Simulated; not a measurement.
# What other settings do to the phonons of CaSe(001) slab, 2 layers

Which inputs matter for the phonons of CaSe(001) slab, 2 layers, and which break the run?

Calculated with an electronic-structure code; DFT PBEsol, scalar-relativistic, plane waves, PAW; PAW set soft_1.

### Step 1. Starting point

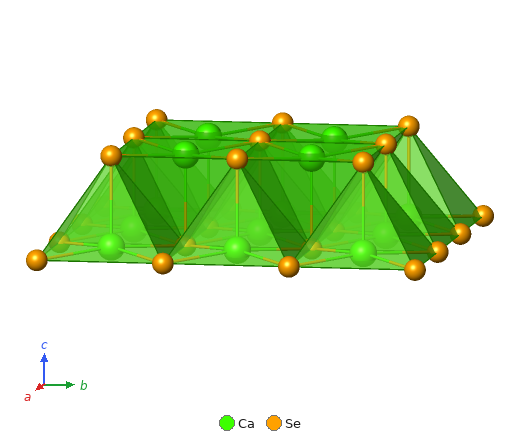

The cell as given, slightly off an axis (calcium green, selenium orange). 2×2×1 cells are drawn. Some periodic images of atoms are drawn too.

The cell holds 4 atoms: 2 Ca and 2 Se. Its edges and angles: a = 4.065 Å, b = 4.065 Å, c = 29.720 Å, α = 90.0°, β = 90.0°, γ = 90.0°. Vacuum lies along c.

### Step 2. Linear response at the zone centre

The cell comes from relaxations at this level that are not shown. The zone centre comes first: it holds the modes that light can see, as far as symmetry allows. The response to a homogeneous field gives the Born charges and the dielectric tensor.

input.yaml

```yaml
crystal:
  lattice:
    - [2.8746987859, 2.8746987859, 0.0]
    - [-2.8746987859, 2.8746987859, 0.0]
    - [0.0, 0.0, 29.72001088]
  atoms:
    - { symbol: Ca, position: [0.0, 0.0, 0.222833663] }
    - { symbol: Ca, position: [0.5, 0.5, 0.3141782535] }
    - { symbol: Se, position: [0.5, 0.5, 0.2162261319] }
    - { symbol: Se, position: [0.0, 0.0, 0.3207857846] }
  periodic: [true, true, false]
kpoints:
  mp_grid: { grid: [8, 8, 1] }
hamiltonian:
  xc: pbesol
  pseudopotentials: { kind: paw, paw: { folder: soft_1 }, xc_functional: pbe }
scf:
  occupations: { method: fixed }
output:
  eigenvalues: true
phonons:
  method: dfpt
  dielectric: true
```

Command:

```
$ dft run input.yaml --threads 4 --pin off --max-ram 16384MiB --backend cpu --events-out ev --progress --plain --runs-dir out
```

Numbers of over 12 decimals in the logs are rounded to 6 here.

The log of the run:

```text
Warning: phonons.dielectric: true without phonons.rigid_motions: the static dielectric tensor ε⁰ will be withheld (ε∞, Z* and the rows of modes are given); for a crystal or a slab, whose only rigid motions are the translations, set phonons.rigid_motions: translations
Warning: crystal.symmetry: narrowed to the stabiliser of the run's FFT grids — unitary ops 16 → 8. A phonons.method: dfpt run fills in the rows of the dynamical matrix that it does not solve by its symmetry operations, which is exact only for operations that map its FFT grids onto themselves: filled in by any other, the frequencies could depend on the order in which like atoms are typed, or, by more than the grids' own error, on where the crystal sits among the grids' points. Excluded: 8 operations. The run can therefore solve more perturbations, solve them on more k-points, or both, and cost more. [rest of the remark cut]
Engine: dft, aarch64-unknown-linux-gnu
Pseudopotentials: kind: paw
Pseudopotential: Ca, paw, valence charge 10, recommended cutoff 420 eV (normal), soft_1/Ca.paw
Pseudopotential: Se, paw, valence charge 16, recommended cutoff 420 eV (normal), soft_1/Se.paw
Functional definition: PBEsol
  exchange = pbesol_x
  correlation = pbesol_c
Crystal: 4 atoms, lattice volume = 491.206 Å³
Basis set: ecut = 420 eV, 9635 PW (Γ), exchange–correlation on 60×60×400 points (8 copies of the dense FFT grid, shifted against one another)
Bands: 32, of which v1, the nominal top of the filled ones, is band 26 counted from 1 (25 counted from 0)
Symmetry: 16 space group operations
k-points: 21 of 64 (irreducible under 2 space group operations, time reversal used)
Non-local potential: Ca, projectors of the file, l = 0: 3, l = 1: 2, l = 2: 2
Non-local potential: Se, projectors of the file, l = 0: 2, l = 1: 2, l = 2: 3, l = 3: 1
PAW form: soft (Blöchl's): semilocal exchange-correlation on the pseudo side does not see the compensation charge
PAW frozen core: Ca, regenerated for the run's functional, and the local potential with it (the file was generated under x = pbe(κ = 0.804, μ = 0.219515), c = pbe(β = 0.066725))
PAW frozen core: Se, regenerated for the run's functional, and the local potential with it (the file was generated under x = pbe(κ = 0.804, μ = 0.219515), c = pbe(β = 0.066725))
PAW one-centre angular grid: Ca, 110 points (default); XC on 64 Gauss nodes
PAW one-centre angular grid: Se, 590 points (default); XC on 64 Gauss nodes
Initial density: superposition of atomic densities (neutral atoms: chi_scale 0, normalization atom)
Initial wavefunctions: pseudopotential atomic-orbital guess
Functional: x = pbesol(κ = 0.804, μ = 0.123457), c = pbesol(β = 0.046)
SCF iter   1: F=—  HF=-14444.155320 eV  |F-HF|=—  |Δ(HF+E_count)|=         —  Δρ=1.37e-2  dr2=3.05e0  ethr=3.10e-3  ⟨swp⟩=10.2  Hψ=3841  notcnv=0  defer=89
preconditioner: auto → Resta (q_TF=auto, 1.876 Å⁻¹)  ε∞=1.5  [insulator: Δε(μ)=3.077 eV  Ē_g=9.391 eV  n_scr=60 (ndim 8)  ℏωp=6.7 eV  f_vac=0.730  ε∞_Penn≈1.5  vacuum switching on, ρ_ref=6.4e-3 e/Å³]
SCF iter   2: F=—  HF=-14443.245023 eV  |F-HF|=—  |Δ(HF+E_count)|=   9.10e-1  Δρ=5.88e-3  dr2=2.69e-1  ethr=3.10e-3  ⟨swp⟩=5.2  Hψ=1428  notcnv=0  defer=80
SCF iter   3: F=—  HF=-14443.217037 eV  |F-HF|=—  |Δ(HF+E_count)|=   2.80e-2  Δρ=2.48e-3  dr2=4.85e-2  ethr=5.17e-4  ⟨swp⟩=3.7  Hψ=1212  notcnv=0  defer=84
SCF iter   4: F=—  HF=-14443.233124 eV  |F-HF|=—  |Δ(HF+E_count)|=   1.61e-2  Δρ=6.84e-4  dr2=6.10e-3  ethr=9.33e-5  ⟨swp⟩=5.1  Hψ=1437  notcnv=0  defer=84
SCF iter   5: F=—  HF=-14443.233177 eV  |F-HF|=—  |Δ(HF+E_count)|=   5.28e-5  Δρ=2.99e-4  dr2=4.86e-4  ethr=1.17e-5  ⟨swp⟩=4.4  Hψ=1444  notcnv=0  defer=84
SCF iter   6: F=—  HF=-14443.233583 eV  |F-HF|=—  |Δ(HF+E_count)|=   4.07e-4  Δρ=6.65e-5  dr2=2.03e-5  ethr=9.34e-7  ⟨swp⟩=3.0  Hψ=1167  notcnv=0  defer=84
SCF iter   7: F=—  HF=-14443.233597 eV  |F-HF|=—  |Δ(HF+E_count)|=   1.34e-5  Δρ=1.93e-5  dr2=1.93e-6  ethr=3.91e-8  ⟨swp⟩=3.6  Hψ=1468  notcnv=0  defer=82
SCF iter   8: F=—  HF=-14443.233636 eV  |F-HF|=—  |Δ(HF+E_count)|=   3.92e-5  Δρ=4.89e-6  dr2=1.09e-7  ethr=3.71e-9  ⟨swp⟩=3.1  Hψ=1435  notcnv=0  defer=82
SCF iter   9: F=—  HF=-14443.233636 eV  |F-HF|=—  |Δ(HF+E_count)|=   1.83e-7  Δρ=8.30e-7  dr2=3.07e-9  ethr=2.10e-10  ⟨swp⟩=3.0  Hψ=1295  notcnv=0  defer=82
SCF iter  10: F=—  HF=-14443.233636 eV  |F-HF|=—  |Δ(HF+E_count)|=   2.78e-9  Δρ=1.98e-7  dr2=1.49e-10  ethr=5.90e-12  ⟨swp⟩=3.0  Hψ=1360  notcnv=0  defer=82
SCF iter  11: F=-14443.233636 eV  HF=-14443.233636 eV  |F-HF|=3.82e-11  |Δ(HF+E_count)|=   1.15e-9  Δρ=4.72e-8  dr2=1.16e-11  ethr=1.00e-12  ⟨swp⟩=35.7  Hψ=7707  notcnv=0
SCF 1 converged in 11 iterations: F = -14443.233636 eV  dr2 = 1.16e-11
  greatest PAW one-centre occupation: 1.000 electrons in one spin orbital (limit 2), on the Se atom at site 3 (counted from 0), in its partial waves of l = 2
DFPT response loops at Γ: preconditioner auto → none (the input reference at scf.mixing.eps_inf says where Resta's filter doesn't serve); β = 0.50; Broyden in place of MSR1
── the response to a field inside a basis, on 10×10×1 k-points: an SCF that follows is theirs, and a resumed run solves both again ──
Bands: 27, of which v1, the nominal top of the filled ones, is band 26 counted from 1 (25 counted from 0)
k-points: 15 of 100 (irreducible under 8 space group operations)
Initial density: handed on by an earlier stage of this run
Initial wavefunctions: pseudopotential atomic-orbital guess (no wavefunctions were taken with the density)
Eigensolver: Dense (15 Hₖ)
SCF iter   1: F=—  HF=-14443.219541 eV  |F-HF|=—  |Δ(HF+E_count)|=         —  Δρ=5.86e-5  dr2=3.28e-6  ethr=1.00e-1
preconditioner: auto → Resta (q_TF=auto, 1.876 Å⁻¹)  ε∞=1.9  [insulator: Δε(μ)=2.469 eV  Ē_g=7.110 eV  n_scr=60 (ndim 8)  ℏωp=6.7 eV  f_vac=0.759  ε∞_Penn≈1.9  vacuum switching on, ρ_ref=3.7e-3 e/Å³]
SCF iter   2: F=—  HF=-14443.219547 eV  |F-HF|=—  |Δ(HF+E_count)|=   6.56e-6  Δρ=3.07e-5  dr2=9.53e-7  ethr=6.31e-9
SCF iter   3: F=-14443.219550 eV  HF=-14443.219550 eV  |F-HF|=3.66e-8  |Δ(HF+E_count)|=   2.56e-6  Δρ=3.81e-6  dr2=7.25e-8  ethr=1.83e-9
SCF 1 converged in 3 iterations: F = -14443.219550 eV  dr2 = 7.25e-8
DFPT response loops at Γ: mixed as the last ones told, above
SCF converged after 11 iterations
Free energy (F): -14443.233636 eV
Harris-Foulkes:  -14443.233636 eV  (|F-HF|=3.82e-11)
Internal energy: -14443.233636 eV  (E = F + TS)
E sigma→0 (E₀):  -14443.233636 eV
Fermi energy:    -4.905890 eV
--- Per-component energies (eV) ---
  E_band       = -1632.967168
  E_kinetic    = 733.017196
  E_local      = -90499.682105  (includes V_loc(G=0)·N_el)
  E_nonlocal   = -524.272859
  E_hartree    = 44840.367459
  E_xc         = -424.468621
  E_vxc        = -499.431456  (∫ρ·V_xc dr)
  E_paw        = -5859.910282  (= ΣΔE_a)
  E_vpaw       = -523.331769  (= ΣTr[D̂ρ^β])
  E_aug_tail   = -0.000764  (compensation charges beyond the density's cutoff)
  E_ewald      = 37289.461848
  E_core_change = 2.254493  (= ΣΔE_core)
  E_smearing   = -0.000000  (= −TS)
  E_closure    = 0.000000  (closes the sum)
  Σ components = -14443.233636   (vs F -14443.233636, Δ=0.00e0)
--- Band table (eV; the first three rows and the last of 21) ---
  k-point 0: bands = [... 22 lower, -5.2395, -5.2395, -4.9059, -4.9059, -2.6713, -1.8123 (-1.8123°), -1.6733 (-1.6733°), -0.6837, ... 2 higher]
  k-point 1: bands = [... 22 lower, -5.5367, -5.4210, -5.3558, -5.0710, -2.2448, -1.6285 (-1.6285°), -1.2908 (-1.2908°), -0.8113 (-0.8115°), ... 2 higher]
  k-point 2: bands = [... 22 lower, -6.0874, -5.6529, -5.6025, -5.4155, -1.5103, -1.2292 (-1.2292°), -0.8258 (-0.8258°), -0.6603 (-0.6603°), ... 2 higher]
  k-point 20: bands = [... 22 lower, -6.2630, -6.2630, -5.5713, -5.5713, -2.1834, -2.1834, 0.4169, 0.4169, ... 2 higher]
  ° read free of the cell's end (the report's vacuum.weakly_bound_levels)
--- Phonons (Γ-DFPT): 8 representative perturbations + reference, on 21 of 64 k-points (Σ response iterations 39) ---
  ASR residual: 9.877e-5 → 0.000e0 eV/Å²; symmetrization residual: 9.166e-6 eV/Å²
  The last average, over the group as it would stand without the narrowing to the FFT grids, took up to 4.545e-6 eV/Å² of the zone centre's force constants
  ASR residual per site (eV/Å²): 9.16e-5 8.95e-5 9.88e-5 9.53e-5
  Γ frequencies (cm⁻¹): 0.00 0.00 0.00 71.31 71.31 110.49 169.23 201.26 201.26 205.16 205.16 209.15
  ε∞ (high-frequency dielectric tensor):
        2.041034    -0.000000    -0.000000
       -0.000000     2.041034     0.000000
       -0.000000     0.000000     1.181367
  α∞ (the layer's polarisability for a field applied outside it; Å, Gaussian; ε∞ is over the cell's 29.720 Å):
        2.462091    -0.000000    -0.000000
       -0.000000     2.462091     0.000000
       -0.000000     0.000000     0.428941
  ε⁰ (static dielectric tensor): not given — the deck does not say what the cell's rigid motions are, and on a molecule in a box or a wire the rigid rotations would enter the sum over the modes at Γ. For a crystal or a slab, whose only rigid motions are the translations, set phonons.rigid_motions: translations.
  Born effective charges Z* (e; rows j = field, columns β = displacement):
    site 0:
         2.52527    0.00000    0.00000
        -0.00000    2.52527   -0.00000
         0.00000   -0.00000    0.38043
    site 1:
         2.52527   -0.00000   -0.00000
        -0.00000    2.52527    0.00000
        -0.00000    0.00000    0.38043
    site 2:
        -2.52527    0.00000   -0.00000
         0.00000   -2.52527    0.00000
        -0.00000   -0.00000   -0.38043
    site 3:
        -2.52527    0.00000    0.00000
         0.00000   -2.52527   -0.00000
         0.00000    0.00000   -0.38043
  Z* charge neutrality: 2.952e-3 e pre-enforcement
  solved inside a basis spanned on kpoints, on 10×10×1 k-points, its susceptibility summed on 12×12×1: ε∞ is read to err by 5.4e-3, Z* by 1.9e-2 e (field_mesh: kpoints solves on kpoints); Z* is corrected for what the basis lacks
  optical modes at Γ without the LO–TO term, one row a degenerate level:
      ω (cm⁻¹)  modes    IR ((D/Å)²/amu)
         71.31      2             0.0000
        110.49      1             0.0000
        169.23      1             0.0000
        201.26      2            22.1356
        205.16      2             0.0000
        209.15      1             0.2512
```

Elapsed: 2.3 min, on 4 threads of Arm Neoverse V2, shared host; peak memory 2.1 GiB; 8.5 min of CPU time.

In the SCF lines HF is the Harris–Foulkes energy and dr2 the Hartree energy of the density residual, in eV; the loop may stop once dr2 is under the threshold and the program's other checks hold. Hψ counts applications of the Hamiltonian.

Numbers from this step:

| Quantity | Value |
| --- | --- |
| gap on the k-mesh | 2.235 eV |
| sum-rule residual before enforcement | 9.88e-5 eV/Å² |
| miss of the charge sum rule | 0.002952 e |
| estimated error of the dielectric tensor | 0.005448 |
| estimated error of the Born charges | 0.01858 e |
| point group | 4/mmm |
| area per atom | 4.132 Å² |
| highest optical mode at the zone centre (no LO-TO term) | 209.2 cm⁻¹ |
| lowest optical zone-centre mode | 71.31 cm⁻¹ |
| largest Born charge (third of the trace) | 1.810 e |

Without the LO-TO term. Patterns of degenerate modes are one choice out of their space. Modes at Γ, with each element's share of the kinetic energy:

| mode | frequency (cm⁻¹) | symmetry | Ca % | Se % |
| --- | --- | --- | --- | --- |
| 1 | 0.0 | acoustic | 34 | 66 |
| 2 | 0.0 | acoustic | 34 | 66 |
| 3 | 0.0 | acoustic | 34 | 66 |
| 4 | 71.3 | Eg | 29 | 71 |
| 5 | 71.3 | Eg | 29 | 71 |
| 6 | 110.5 | A1g | 4 | 96 |
| 7 | 169.2 | A1g | 96 | 4 |
| 8 | 201.3 | Eu | 66 | 34 |
| 9 | 201.3 | Eu | 66 | 34 |
| 10 | 205.2 | Eg | 71 | 29 |
| 11 | 205.2 | Eg | 71 | 29 |
| 12 | 209.2 | A2u | 66 | 34 |

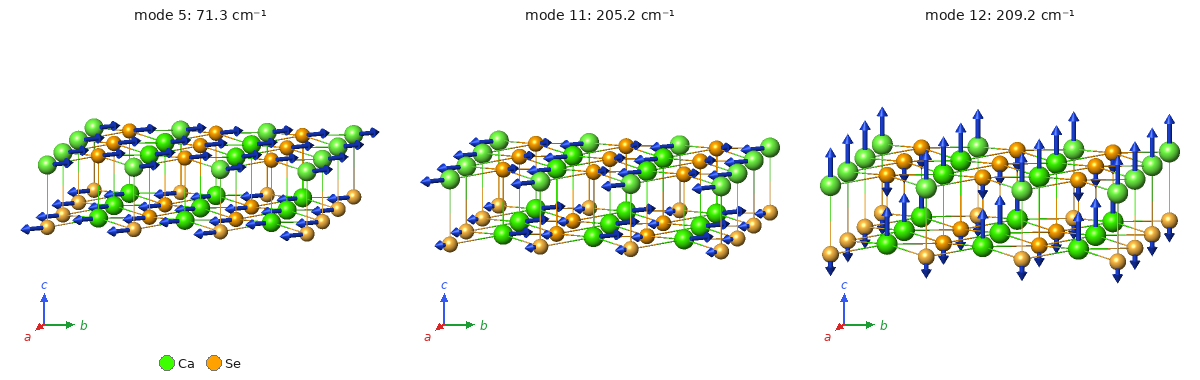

Displacement patterns of modes 5, 11 and 12 at Γ; arrows are exaggerated. 2×2×1 cells are drawn. Some periodic images of atoms are drawn too.

Before it was imposed, the acoustic sum rule was missed by 9.9e-5 eV/Å² and the charge sum rule by 0.0030 e. Small misses are needed for a sound result but don't prove that mesh and cutoff are converged. The lowest optical mode is real, 71.3 cm⁻¹.

### Step 3. Phonons on a q mesh

Stability and thermal properties need the whole zone. Linear response on a 4×4×1 q mesh gives force constants as far as a supercell of that size would, and the tensors from the zone-centre run are typed in so that the long-range dipole term is interpolated apart.

input.yaml, the sections that differ from step 2:

```yaml
phonons:
  method: dfpt
  qmesh: [4, 4, 1]
  temperatures: { t_max: 1000, t_step: 50 }
  qpath:
    path: [[0.0, 0.0, 0.0], [0.0, 0.5, 0.0], [0.5, 0.5, 0.0], [0.0, 0.0, 0.0]]
    npoints: 10
  isolated: true
  non_analytic_term:
    high_frequency_dielectric_tensor: [[2.041, 0.0, 0.0], [0.0, 2.041, 0.0], [0.0, 0.0, 1.1814]]
    born_effective_charges:
      - { species: Ca, tensor: [[2.5253, 0.0, 0.0], [0.0, 2.5253, 0.0], [0.0, 0.0, 0.3804]] }
      - { species: Ca, tensor: [[2.5253, 0.0, 0.0], [0.0, 2.5253, 0.0], [0.0, 0.0, 0.3804]] }
      - { species: Se, tensor: [[-2.5253, 0.0, 0.0], [0.0, -2.5253, 0.0], [0.0, 0.0, -0.3804]] }
      - { species: Se, tensor: [[-2.5253, 0.0, 0.0], [0.0, -2.5253, 0.0], [0.0, 0.0, -0.3804]] }
    source: "zone-centre run at this cell"
# crystal, kpoints, hamiltonian, scf, output: as in step 2
```

The log of the run:

```text
Warning: phonons: the dynamical matrix that this run interpolates holds no multipole term above the dipole-dipole one, and a site of this crystal is no centre of inversion, so its interpolated transverse optical and acoustic branches and sound speeds can stay off near Gamma, and the density of states and the thermodynamics with them. What a run solves at a wave vector of phonons.qpoints, Gamma apart, where the deck admits one, is free of this, and under fd what a larger phonons.supercell samples
[...]
Crystal: 4 atoms, lattice volume = 491.206 Å³
Basis set: ecut = 420 eV, 9635 PW (Γ), exchange–correlation on 60×60×400 points (8 copies of the dense FFT grid, shifted against one another)
Bands: 32, of which v1, the nominal top of the filled ones, is band 26 counted from 1 (25 counted from 0)
Symmetry: 16 space group operations
k-points: 15 of 64 (irreducible under 8 space group operations)
[...]
SCF iter   1: F=—  HF=-14444.155307 eV  |F-HF|=—  |Δ(HF+E_count)|=         —  Δρ=1.37e-2  dr2=3.05e0  ethr=3.10e-3  ⟨swp⟩=10.3  Hψ=2694  notcnv=0  defer=62
[...]
SCF iter  12: F=-14443.233636 eV  HF=-14443.233636 eV  |F-HF|=1.82e-11  |Δ(HF+E_count)|=  1.09e-11  Δρ=1.38e-8  dr2=2.75e-12  ethr=1.00e-12  ⟨swp⟩=36.0  Hψ=5201  notcnv=0
SCF 1 converged in 12 iterations: F = -14443.233636 eV  dr2 = 2.75e-12
[...]
NSCF: frozen V_eff on 15 k-points
[...]
DFPT response loops at q = (0, 0, 0) (fractional): preconditioner auto → none (the input reference at scf.mixing.eps_inf says where Resta's filter doesn't serve); β = 0.50; Broyden in place of MSR1
[...]
SCF converged after 12 iterations
Free energy (F): -14443.233636 eV
[...]
Internal energy: -14443.233636 eV  (E = F + TS)
E sigma→0 (E₀):  -14443.233636 eV
Fermi energy:    -4.905885 eV
[...]
--- Band table (eV; the first three rows and the last of 15) ---
  k-point 0: bands = [... 22 lower, -5.2395, -5.2395, -4.9059, -4.9059, -2.6713, -1.8123 (-1.8123°), -1.6733 (-1.6732°), -0.6837, ... 2 higher]
  k-point 1: bands = [... 22 lower, -5.5367, -5.4209, -5.3558, -5.0710, -2.2448, -1.6285 (-1.6285°), -1.2908 (-1.2908°), -0.8113 (-0.8115°), ... 2 higher]
  k-point 2: bands = [... 22 lower, -6.0874, -5.6529, -5.6025, -5.4155, -1.5103, -1.2292 (-1.2292°), -0.8258 (-0.8258°), -0.6603 (-0.6603°), ... 2 higher]
  k-point 14: bands = [... 22 lower, -6.2630, -6.2630, -5.5713, -5.5713, -2.1834, -2.1834, 0.4169, 0.4169, ... 2 higher]
  ° read free of the cell's end (the report's vacuum.weakly_bound_levels)
--- Phonons (Γ-DFPT): 8 representative perturbations + reference (Σ response iterations 42) ---
  ASR residual: 2.763e-5 → 0.000e0 eV/Å²; symmetrization residual: 1.614e-5 eV/Å²
[...]
ASR residual per site (eV/Å²): 1.72e-5 2.76e-5 1.51e-5 2.58e-5
[...]
--- Phonons (arbitrary-q DFPT): 6 irreducible q on the 4×4×1 mesh ---
  q = [0.0000, 0.0000, 0.0000] (star 1, of the zone-centre solve; hermiticity 7.51e-6, symmetrization 5.33e-12, taken by the last average 1.22e-6): -0.00 0.00 0.00 71.31 71.31 110.49 169.23 201.26 201.26 205.16 205.16 209.15
  q = [0.0000, 0.2500, 0.0000] (star 4, 8 solved perturbations in 416 linear systems a pass and spin channel, the states on 64 of 64 k-point pairs; hermiticity 2.26e-6, symmetrization 4.74e-9, taken by the last average 1.05e-6): 34.78 75.75 95.77 99.80 108.09 125.85 163.97 166.14 190.71 191.56 244.35 267.78
[...]
q = [0.2500, 0.2500, 0.0000] (star 4, 12 solved perturbations on 36 of 64 k-point pairs; hermiticity 1.68e-6, symmetrization 3.02e-9, taken by the last average 7.78e-7): 45.04 71.20 91.82 103.55 145.23 146.53 155.88 158.86 207.01 212.11 218.87 228.39
[...]
sum rule: each row above includes the acoustic sum rule's correction from the zone centre's row sums; it moved no ω² by more than (0.43 cm⁻¹)²
  mesh force constants: q→R imaginary residual 1.59e-18; ASR residual 2.763e-5 → 0.000e0 eV/Å²; symmetrization residual 3.553e-15 eV/Å²
  interpolated dispersion: 31 rows × 12 modes
  density of states and harmonic sums: on the 16×16×1 q-mesh, interpolated from the force constants of a 4×4×1 supercell (with the dipole–dipole term of supplied tensors)
  largest difference from the sums on the solved wave vectors: F 5.57e-2 eV, S 7.09e-5 and C_V 1.51e-5 eV/K
  zero-point energy: 0.110469 eV/cell   skipped modes (ω ≤ 0): 3   left out of the sums: 9.77e-4 of the cell's modes: C_V's classical limit lies that fraction below 3 k_B per atom; for a crystal, a wire or a layer, F and S can be off by more, and a phonons.interpolated_qmesh denser along its periods is the remedy for the sampling
```

Wall time 14 min (4 threads); peak memory 2.8 GiB.

Numbers from this step:

- sum-rule residual before enforcement: 2.76e-5 eV/Å²
- lowest frequency on the path: 0 cm⁻¹
- highest frequency on the path or at a solved wavevector: 268.7 cm⁻¹
- mean frequency: 148.3 cm⁻¹
- lowest mode on the q mesh (acoustic modes at Γ apart): 34.78 cm⁻¹
- zero-point energy per atom: 27.62 meV
- heat capacity at 300 K: 23.74 J/(mol atoms K)
- vibrational entropy at 300 K: 36.74 J/(mol atoms K)

Frequencies (cm⁻¹) solved at each irreducible wavevector; negative means imaginary. Frequencies by wavevector, by row:

| q in reciprocal lattice units | star | mode 1 | mode 2 | mode 3 | mode 4 | mode 10 | mode 11 | mode 12 |
| --- | --- | --- | --- | --- | --- | --- | --- | --- |
| 0 0 0 | 1 | 0 | 0 | 0 | 71.3 | 205.2 | 205.2 | 209.2 |
| 0 0.25 0 | 4 | 34.8 | 75.8 | 95.8 | 99.8 | 191.6 | 244.3 | 267.8 |
| 0 -0.5 0 | 2 | 74.2 | 74.2 | 127.9 | 127.9 | 168.8 | 256.2 | 256.2 |
| 0.25 0.25 0 | 4 | 45 | 71.2 | 91.8 | 103.5 | 212.1 | 218.9 | 228.4 |
| 0.25 -0.5 0 | 4 | 69.4 | 69.4 | 115.8 | 115.8 | 199.6 | 226.7 | 226.7 |
| -0.5 -0.5 0 | 1 | 65.5 | 65.5 | 94 | 94 | 211 | 217 | 217 |

Symmetry leaves 6 wavevectors to solve. The lowest mode among them, the acoustic zeros apart, lies at q = (0, 0.25, 0) and is real, 34.8 cm⁻¹.

[end of part 1 of 2]

[Logs are printed without paths, hosts, clocks, repeated set-up lines and the standing remarks that a program may print on its own settings, such as how far it seeks lower states.]

[Hosts, paths, dates, database ids (printed as entryN), source tags and the programs' standing remarks are cut or masked in the printed files.]
